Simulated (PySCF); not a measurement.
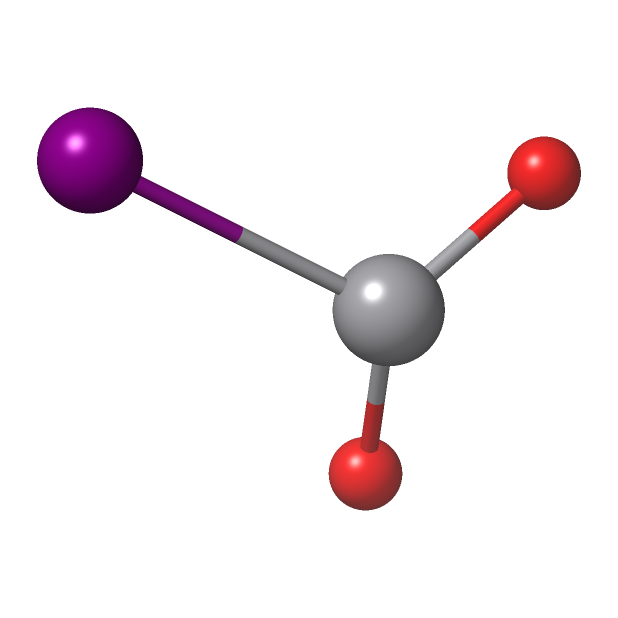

Colours: vanadium grey, oxygen red, iodine pink.

Charge 0, singlet. Computed geometry: PBE/def2-SVP with core potentials optimisation.

Which formula does it have?

Answer. VIO₂, 4 atoms: 1 vanadium, 1 iodine and 2 oxygen.

How many bonds of each kind are drawn?

Answer. 2 O–V, 1 I–V. Sticks follow a distance rule.

How many atoms are distinct by symmetry?

Answer. 3: 1 V, 2 O, 1 I.

The parts below concern this one geometry. Atoms keep their numbers from picture to picture.

### Geometry

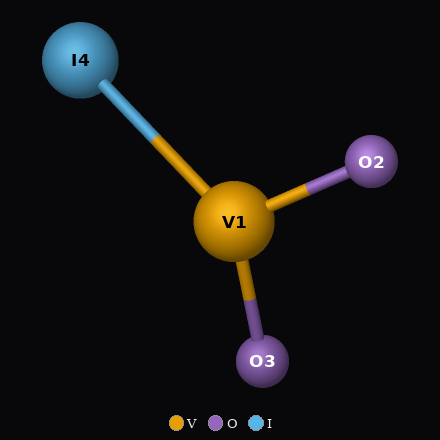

Atoms carry their numbers in the input.

Which bond is the longest?

Answer. V1–I4, 2.556 Å.

### Electronic properties

Method: RKS-based PBE, V def2-SVP, O def2-SVP, I def2-SVP with ECP28; scalar-relativistic core potentials; density fitting (PySCF 2.14.0).

Give the mean static polarisability at this level.

Answer. 57.1 bohr³.

What is the harmonic zero-point energy?

Answer. 18.2 kJ/mol.

What is the ideal-gas entropy at 298 K (rigid rotor, harmonic)?

Answer. 329.6 J/(mol K).

What is the dipole moment?

Answer. 2.82 D.

### Charges

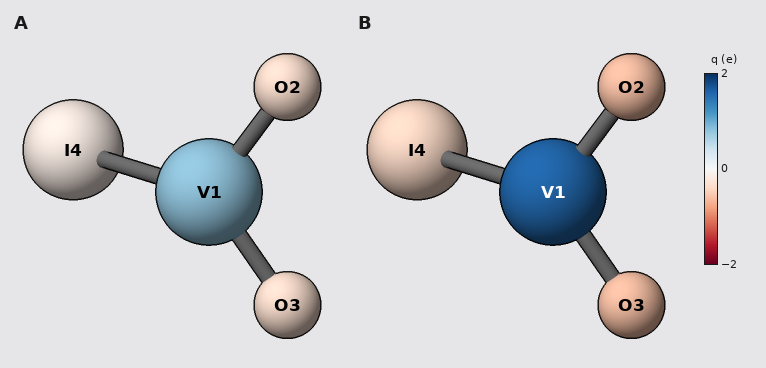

Atomic charges of one calculation by 2 schemes, on one colour scale. Method: PBE/def2-SVP, core potentials on I (PySCF 2.14.0).

The schemes are Mulliken, atomic polar tensor. Which panel shows which?

Answer. A Mulliken, B atomic polar tensor.

List the charges (e), one line for each set of equivalent atoms.

```csv
atom,Mulliken,atomic polar tensor
V1,0.79,1.57
"O2, O3",−0.32,−0.59
I4,−0.14,−0.39
```

### Thermal motion

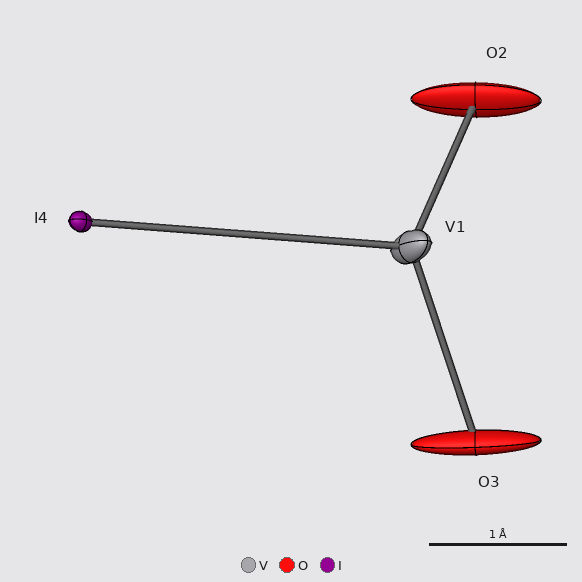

Displacement ellipsoids at the 50 % level, enlarged 1.5 times, from the internal vibrations of the free molecule (harmonic, no overall translation or rotation; no half-axis is drawn under 0.075 Å). Vibrations computed with RKS-based PBE, V def2-SVP, O def2-SVP, I def2-SVP with ECP28; scalar-relativistic core potentials; density fitting (PySCF 2.14.0). Temperature: 600 K.

List U_eq and the three principal root-mean-square amplitudes for each kind of atom.

```json
{"atom": "V1", "U_eq (Å²)": "0.0049", "rms amplitudes (Å)": "0.045, 0.051, 0.101"}
{"atom": "O2, O3", "U_eq (Å²)": "0.0163", "rms amplitudes (Å)": "0.039, 0.076, 0.204"}
{"atom": "I4", "U_eq (Å²)": "0.00068", "rms amplitudes (Å)": "0.009, 0.017, 0.041"}
```

Mulliken values depend strongly on the basis set and can even reverse the polarity of a bond. The search tried a few shapes and spins; others may lie lower.

The PySCF run behind this (4 atoms in its input) took 41 s on 4 threads (processor not recorded).
